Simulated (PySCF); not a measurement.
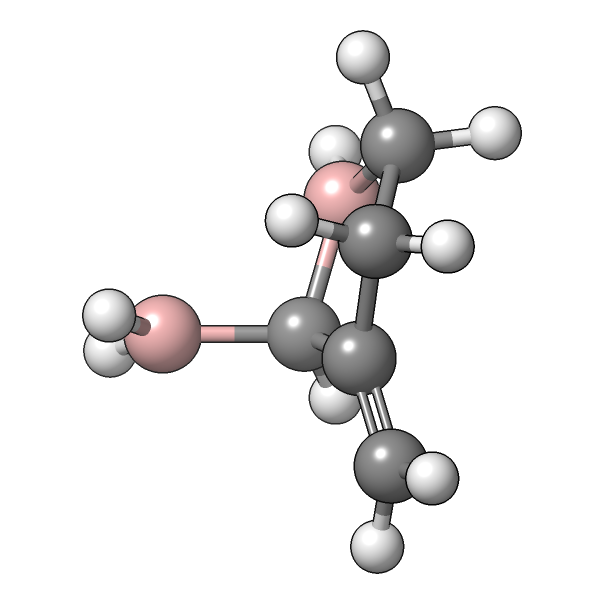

Double and triple bonds are drawn as two and three sticks. Colours: boron pink, carbon grey, hydrogen white.

The geometry was computed by an optimisation with GFN2-xTB. No frequency run is at hand to confirm it as a minimum.

Identify the structure.

It has 17 atoms: 5 carbon, 10 hydrogen and 2 boron (C₅H₁₀B₂). As SMILES it reads `B[C@H]1BCCC1=C`. Independent rings (smallest set): 1 of 5 members. Among its groups: alkene, B–H bond. This geometry has C1 symmetry. Coordination: 2 B trigonal planar; 3 C tetrahedral; 2 C trigonal planar.

The parts below concern this one geometry. Atoms keep their numbers from picture to picture.

Geometry

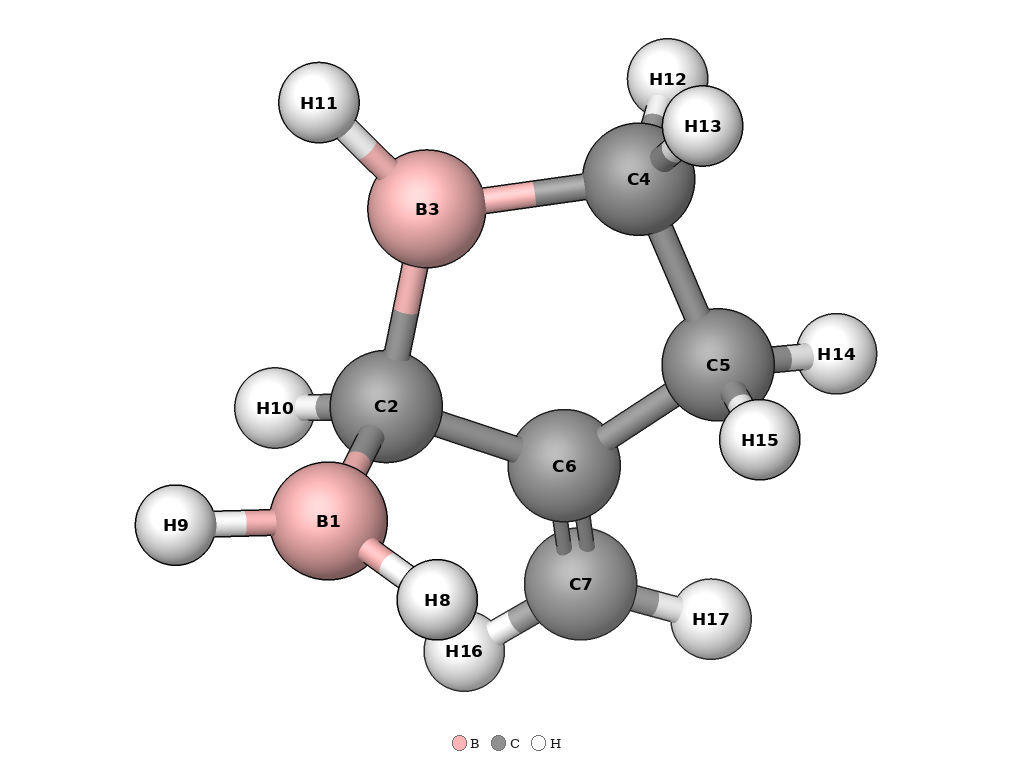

Atoms carry their numbers in the input. No frequency run is at hand to confirm it as a minimum.

What are the angles B1–C2–C6, B1–C2–H10, C2–B1–H8, C2–C6–C5, B3–C2–H10, B3–C4–C5, B3–C4–H12, C4–C5–C6, C5–C4–H13, C6–C2–H10, C6–C5–H15, C6–C7–H16?

```
    angle  degrees
 B1–C2–C6    113.8
B1–C2–H10    108.7
 C2–B1–H8    120.5
 C2–C6–C5    109.6
B3–C2–H10    112.2
 B3–C4–C5    105.5
B3–C4–H12    108.9
 C4–C5–C6    105.5
C5–C4–H13    112.0
C6–C2–H10    112.4
C6–C5–H15    108.7
C6–C7–H16    121.9
```

Dipole moment

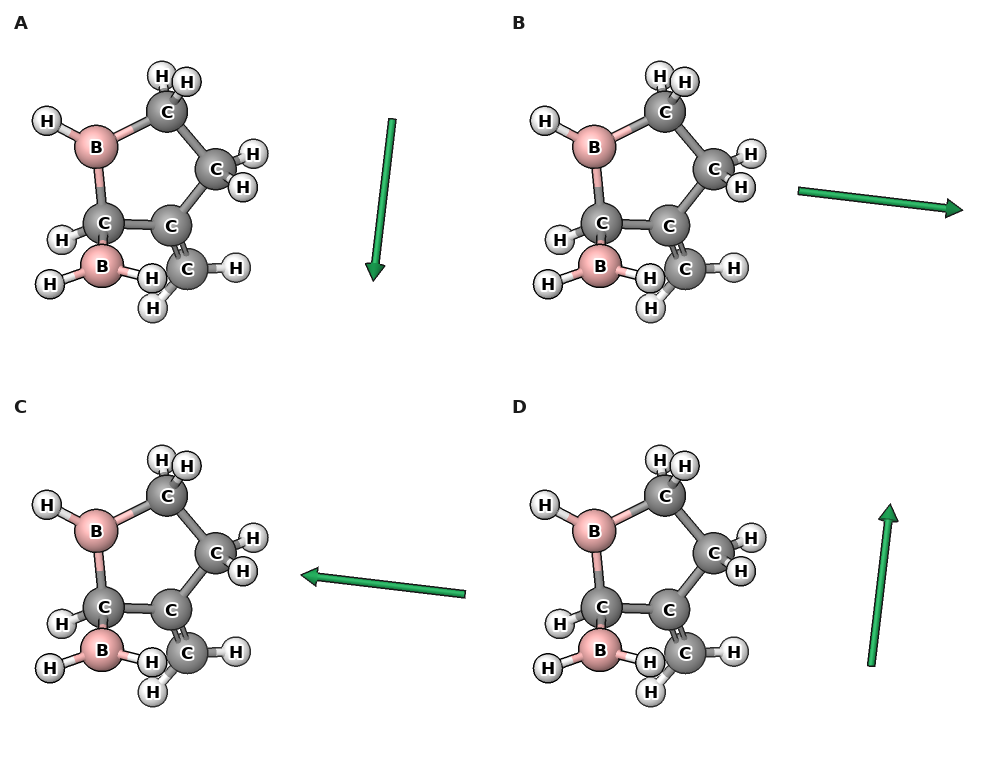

The same molecule four times, each with an arrow. No frequency run is at hand to confirm it as a minimum. Properties computed with B3LYP/pcJ-1, gas phase (PySCF 2.14.0).

Which arrow points along the dipole moment, from the negative to the positive end?

D. The dipole moment is 0.74 D.

Quadrupole coupling

No frequency run is at hand to confirm it as a minimum. Electric field gradients from the ground-state density, B3LYP/pcJ-1 (PySCF 2.14.0), non-relativistic apart from any core potentials.

Give the largest field-gradient component, the quadrupole coupling constant and the asymmetry for 11B at B1 (Q = 40.59 mb), 11B at B3 (Q = 40.59 mb).

```tsv
atom	V_zz (a.u.)	e²qQ/h (MHz)	η
B1	0.592	5.64	0.10
B3	0.571	5.44	0.15
```

Polarisability

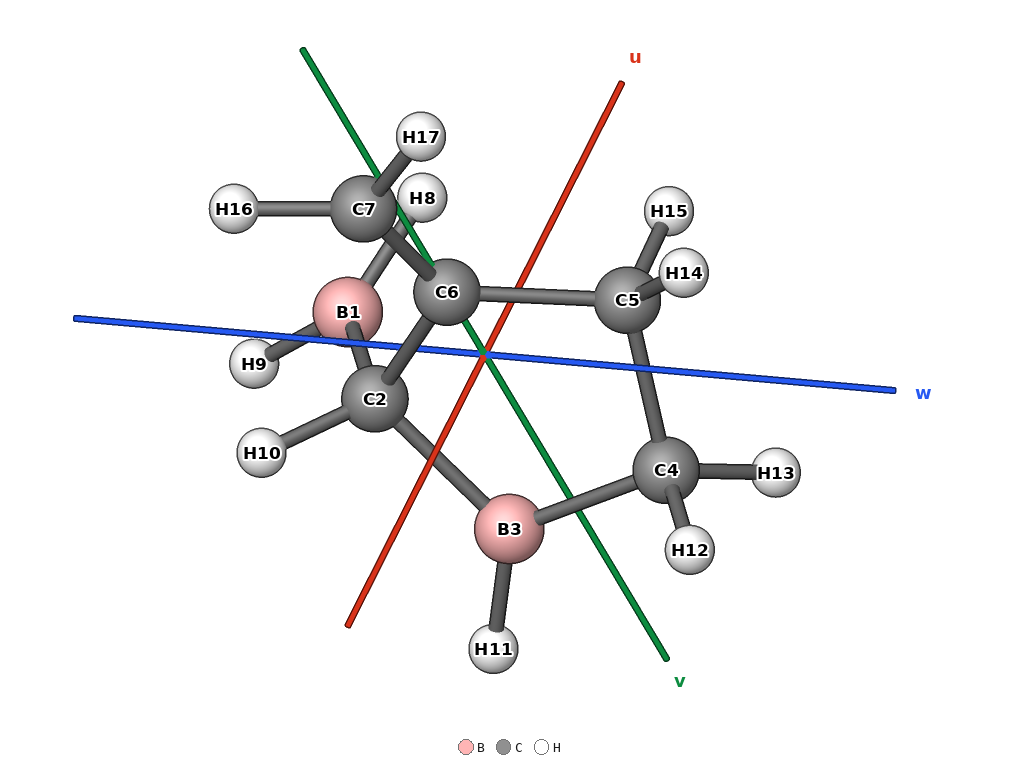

The lines u, v and w are the principal axes of the static dipole polarisability. No frequency run is at hand to confirm it as a minimum. Computed with CAM-B3LYP/def2-SVPD (PySCF 2.14.0).

Along which axis is the molecule most polarisable, and along which least?

Most along v (close to the long direction B3···C7), least along u.

Give the three principal values.

u 69.5, v 94.3, w 84.7 bohr³; mean 82.8, anisotropy 21.7 bohr³.

Spin–spin coupling

No frequency run is at hand to confirm it as a minimum. Properties computed with B3LYP/pcJ-1 indirect spin-spin coupling, non-relativistic, gas phase (PySCF 2.14.0). Isotopes: 11B, 13C, 1H.

Give the spin–spin coupling constants of these pairs, with the number of bonds between them: B1/H8, B1/C2, B3/C4, B3/H11, B1/C6, B1/B3, B1/H10, B3/H10, B3/H12, B1/C7, B3/C7.

```
   pair  bonds apart  J (Hz)
 B1, H8            1   135.5
 B1, C2            1    36.5
 B3, C4            1    48.9
B3, H11            1   141.3
 B1, C6            2    −3.7
 B1, B3            2     0.5
B1, H10            2   −11.1
B3, H10            2    −5.4
B3, H12            2    −4.2
 B1, C7            3     2.8
 B3, C7            3     3.5
```

The geometry is semi-empirical. Around B such bond lengths and angles can be off by a tenth of an ångström or more and by several degrees, and values that hang on the shape move with them.

Wall time of the runs with 17 atoms in the input: TDDFT CAM-B3LYP/def2-SVPD, 89 s; B3LYP/pcJ-1 indirect spin-spin coupling, 2.7 min. They ran on one thread (processor not recorded). This isn't a like-for-like benchmark.
